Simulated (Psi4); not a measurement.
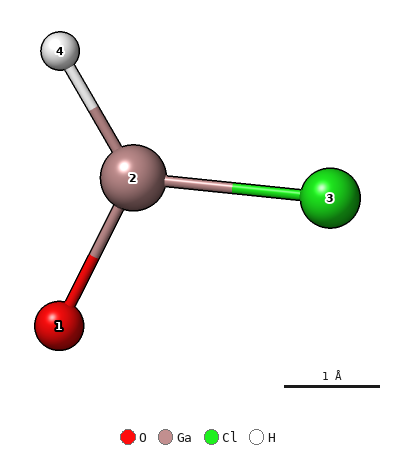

Fig. 1: The structure as given in the input (ball-and-stick view, seen at a tilt; atoms are numbered from 1 in the order of the input). Sticks mark near contacts. Bond lengths as drawn: Cl–Ga 2.13 Å, Ga–H 1.54 Å and Ga–O 1.80 Å.

# GaHClO (charge −1): single-point calculation

System: GaHClO, charge −1.
Method: wB97M-V/def2-SVPD, RKS (Psi4 1.11).

The geometry is that of the parent species in another charge or spin state. The geometry comes from this level: PBE0-D4/def2-TZVP.

Input (calc.in):
```
memory 2200 MB

molecule {
  -1 1
  O     -1.739800    -0.117700    -0.212200
  Ga     0.030900     0.144300    -0.061200
  Cl     1.050700    -1.557300     0.708800
  H      0.713700     1.470500    -0.455700
  symmetry c1
  no_reorient
  no_com
}

set globals {
  basis                def2-SVPD
  puream               true
  e_convergence        1e-09
  d_convergence        1e-08
  scf_type             pk
  dft_radial_points    99
  dft_spherical_points 590
}

e, wfn = energy('wb97m-v', return_wfn=True)
```

Run on 1 thread of Intel Xeon @ 2.60GHz (Ice Lake), 24 GiB of memory available, shared host.

Run as:
```bash
psi4 -i calc.in -o calc.out -n 1
```

The program's output:
```
Psi4 1.11 release

   => Loading Basis Set <=

    Name: DEF2-SVPD
    Role: ORBITAL
    Keyword: BASIS

         ---------------------------------------------------------
                                   SCF
                              RKS Reference
                        1 Threads,   2098 MiB Core
         ---------------------------------------------------------

  ==> Geometry <==

    Molecular point group: c1
    Full point group: C1

    Geometry (in Angstrom), charge = -1, multiplicity = 1:

       Center              X                  Y                   Z               Mass
    ------------   -----------------  -----------------  -----------------  -----------------
         O           -1.739800000000    -0.117700000000    -0.212200000000    15.994914619570
         GA           0.030900000000     0.144300000000    -0.061200000000    68.925573500000
         CL           1.050700000000    -1.557300000000     0.708800000000    34.968852682000
         H            0.713700000000     1.470500000000    -0.455700000000     1.007825032230

  Running in c1 symmetry.

  Rotational constants: A =      0.46498  B =      0.10619  C =      0.08646 [cm^-1]
  Rotational constants: A =  13939.86288  B =   3183.39063  C =   2591.89671 [MHz]
  Nuclear repulsion =  240.936454910321658

  Charge       = -1
  Multiplicity = 1
  Electrons    = 58
  Nalpha       = 29
  Nbeta        = 29

  ==> Algorithm <==

  SCF Algorithm Type is PK.
  DIIS enabled.
  MOM disabled.
  Fractional occupation disabled.
  Guess Type is SAD.
  Energy threshold   = 1.00e-09
  Density threshold  = 1.00e-08
  Integral threshold = 1.00e-12

  ==> Primary Basis <==

  Basis Set: DEF2-SVPD
    Blend: DEF2-SVPD
    Number of shells: 38
    Number of basis functions: 96
    Number of Cartesian functions: 104
    Spherical Harmonics?: true
    Max angular momentum: 2

  ==> DFT Potential <==

   => LibXC <=

    Version 7.1.2

   => Composite Functional: WB97M-V <=

    wB97M-V Hyb-GGA Exchange-Correlation Functional

    Deriv               =              1
    GGA                 =           TRUE
    Meta                =           TRUE

    Exchange Hybrid     =           TRUE
    MP2 Hybrid          =          FALSE

   => Exchange-Correlation Functionals <=

    1.0000   wB97M-V exchange-correlation functional

   => Exact (HF) Exchange <=

    0.8500            HF,LR [omega = 0.3000]
    0.1500               HF

   => LibXC Density Thresholds  <==

    XC_HYB_MGGA_XC_WB97M_V:  1.00E-13

   => VV10 Non-Local Parameters <=

    VV10 B              =     6.0000E+00
    VV10 C              =     1.0000E-02

   => Molecular Quadrature <=

    Radial Scheme          =       TREUTLER
    Pruning Scheme         =           NONE
    Nuclear Scheme         =       TREUTLER

    Blocking Scheme        =         OCTREE
    BS radius alpha        =              1
    Pruning alpha          =              1
    Radial Points          =             99
    Spherical Points       =            590
    Total Points           =         225765
    Total Blocks           =           1735
    Max Points             =            256
    Max Functions          =             94
    Weights Tolerance      =       1.00E-15

  ==> Integral Setup <==

  Using in-core PK algorithm.
   Calculation information:
      Number of atoms:                   4
      Number of AO shells:              38
      Number of primitives:             74
      Number of atomic orbitals:       104
      Number of basis functions:        96

      Integral cutoff                 1.00e-12
      Number of threads:                 1

  Performing in-core PK
  Using 32524488 doubles for integral storage.
  We computed 255257 shell quartets total.
  Whereas there are 274911 unique shell quartets.

  Computing range-separated integrals for PK
  We computed 255257 wK shell quartets total.
  Whereas there are 274911 wK unique shell quartets.

  ==> DiskJK: Disk-Based J/K Matrices <==

    J tasked:                  Yes
    K tasked:                  Yes
    wK tasked:                 Yes
    Omega:               3.000E-01
    Memory [MiB]:              648
    Schwarz Cutoff:          1E-12

  Cached 50.0% of DFT collocation blocks in 0.618 [GiB].

  Minimum eigenvalue in the overlap matrix is 9.7565435268E-04.
  Reciprocal condition number of the overlap matrix is 1.6618016982E-04.
    Using symmetric orthogonalization.

  ==> Pre-Iterations <==

  SCF Guess: Superposition of Atomic Densities via on-the-fly atomic UHF (no occupation information).

   -------------------------
    Irrep   Nso     Nmo
   -------------------------
     A         96      96
   -------------------------
    Total      96      96
   -------------------------

  ==> Iterations <==

                        Total Energy        Delta E     RMS |[F,P]|

   @RKS iter SAD: -2456.35075849324085   -2.45635e+03   0.00000e+00
   @RKS iter   1: -2458.54489033288974   -2.19413e+00   2.67627e-02 ADIIS/DIIS
   @RKS iter   2: -2404.20560075319963    5.43393e+01   8.32074e-02 ADIIS/DIIS
   @RKS iter   3: -2459.66611649568949   -5.54605e+01   1.92855e-02 ADIIS/DIIS
   @RKS iter   4: -2460.29546394569570   -6.29347e-01   4.96154e-03 ADIIS/DIIS
   @RKS iter   5: -2460.36912490942586   -7.36610e-02   2.23860e-03 ADIIS/DIIS
   @RKS iter   6: -2460.38739675809347   -1.82718e-02   1.51901e-04 ADIIS/DIIS
   @RKS iter   7: -2460.38754310254308   -1.46344e-04   6.33076e-05 DIIS
   @RKS iter   8: -2460.38756271801276   -1.96155e-05   1.07894e-05 DIIS
   @RKS iter   9: -2460.38756436432550   -1.64631e-06   4.65282e-06 DIIS
   @RKS iter  10: -2460.38756466678933   -3.02464e-07   1.67010e-06 DIIS
   @RKS iter  11: -2460.38756471869192   -5.19026e-08   4.61546e-07 DIIS
   @RKS iter  12: -2460.38756472617570   -7.48378e-09   1.44794e-07 DIIS
   @RKS iter  13: -2460.38756472680871   -6.33008e-10   3.00987e-08 DIIS
   @RKS iter  14: -2460.38756472682599   -1.72804e-11   8.14048e-09 DIIS
  Energy and wave function converged.

  ==> Post-Iterations <==

   Electrons on quadrature grid:
      Ntotal   =   57.9999983824 ; deviation = -1.618e-06

    Orbital Energies [Eh]
    ---------------------

    Doubly Occupied:

       1A   -372.922831     2A   -101.664895     3A    -45.997129
       4A    -40.652938     5A    -40.649633     6A    -40.647969
       7A    -19.065930     8A     -9.464721     9A     -7.173302
      10A     -7.169610    11A     -7.168864    12A     -5.488865
      13A     -3.744725    14A     -3.738816    15A     -3.733050
      16A     -0.792033    17A     -0.789277    18A     -0.768372
      19A     -0.765968    20A     -0.763429    21A     -0.735934
      22A     -0.695159    23A     -0.369606    24A     -0.281188
      25A     -0.262462    26A     -0.253408    27A     -0.169672
      28A     -0.131309    29A     -0.121753

    Virtual:

      30A      0.161534    31A      0.200435    32A      0.203448
      33A      0.218342    34A      0.223552    35A      0.257446
      36A      0.264530    37A      0.270257    38A      0.284103
      39A      0.296875    40A      0.322897    41A      0.326478
      42A      0.341585    43A      0.392137    44A      0.398700
      45A      0.425869    46A      0.427445    47A      0.461994
      48A      0.462394    49A      0.477980    50A      0.490532
      51A      0.495899    52A      0.513265    53A      0.537222
      54A      0.556842    55A      0.601836    56A      0.616117
      57A      0.639264    58A      0.737456    59A      0.751513
      60A      0.768917    61A      0.782342    62A      0.789332
      63A      0.880569    64A      0.891704    65A      0.906069
      66A      0.963811    67A      0.982716    68A      0.993090
      69A      1.032563    70A      1.074743    71A      1.162612
      72A      1.245184    73A      1.249810    74A      1.269423
      75A      1.322369    76A      1.329598    77A      1.402437
      78A      1.404622    79A      1.563956    80A      1.641990
      81A      1.703784    82A      1.786108    83A      1.938884
      84A      2.032790    85A      2.046095    86A      2.185092
      87A      2.431838    88A      2.466103    89A      2.470308
      90A      2.573733    91A      2.763554    92A      3.228637
      93A      3.233991    94A      3.234568    95A      3.265922
      96A      3.504118

    Final Occupation by Irrep:
              A
    DOCC [    29 ]
    NA   [    29 ]
    NB   [    29 ]

  @RKS Final Energy: -2460.38756472682599

   => Energetics <=

    Nuclear Repulsion Energy =            240.9364549103216575
    One-Electron Energy =               -3915.6801887367819290
    Two-Electron Energy =                1302.2406866627500222
    DFT Exchange-Correlation Energy =     -88.1244739707005493
    Empirical Dispersion Energy =           0.0000000000000000
    VV10 Nonlocal Energy =                  0.2399564075851184
    Total Energy =                      -2460.3875647268255307

Computation Completed

Properties will be evaluated at   0.000000,   0.000000,   0.000000 [a0]

Properties computed using the SCF density matrix

 Multipole Moments:

 ------------------------------------------------------------------------------------
     Multipole            Electronic (a.u.)      Nuclear  (a.u.)        Total (a.u.)
 ------------------------------------------------------------------------------------

 L = 1.  Multiply by 2.5417464519 to convert [e a0] to [Debye]
 Dipole X            :         -8.6991808           10.6110012            1.9118203
 Dipole Y            :         41.5340733          -40.5760104            0.9580629
 Dipole Z            :        -15.1784364           15.1161083           -0.0623282
 Magnitude           :                                                    2.1393518

 ------------------------------------------------------------------------------------

	total time  =         60 seconds =       1.00 minutes

    Psi4 run time: 0:01:00.92
```

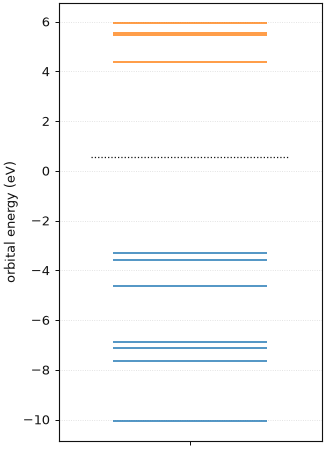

Fig. 2: Orbital energies near the frontier; the dotted line parts filled from empty levels, and levels within 0.02 eV of each other stand side by side. Highest filled −3.31 eV, lowest empty 4.40 eV, 7.71 eV apart.

Summary:

- outcome: converged
- total energy: −2460.387565 hartree
- basis functions: 96
- HOMO: −3.31 eV
- LUMO: 4.40 eV
- wall time: 62 s
- peak memory: 1.1 GiB
